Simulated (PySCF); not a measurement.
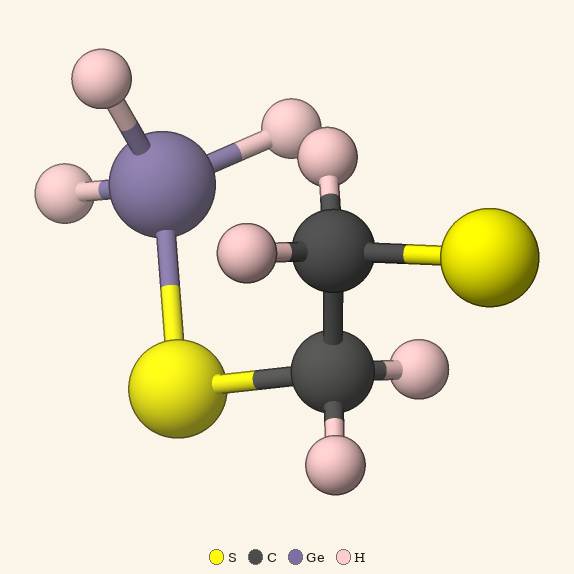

State: charge −1, singlet. Computed geometry: GFN2-xTB optimisation. No frequency run is at hand to confirm it as a minimum. Properties computed with CAM-B3LYP/def2-SVPD, gas phase (PySCF 2.14.0).

### Estimate the HOMO energy (Kohn–Sham orbital).

−1.76 eV.

### Give the mean static polarisability at this level.

124.5 bohr³.

The geometry is semi-empirical. Around Ge such bond lengths and angles can be off by a tenth of an ångström or more and by several degrees, and values that hang on the shape move with them.

Time and hardware: the TDDFT CAM-B3LYP/def2-SVPD run behind this (12 atoms in its input) took 33 s of wall time on one thread of Arm Neoverse V1, with a peak memory of 0.89 GiB. The host was shared with other jobs.
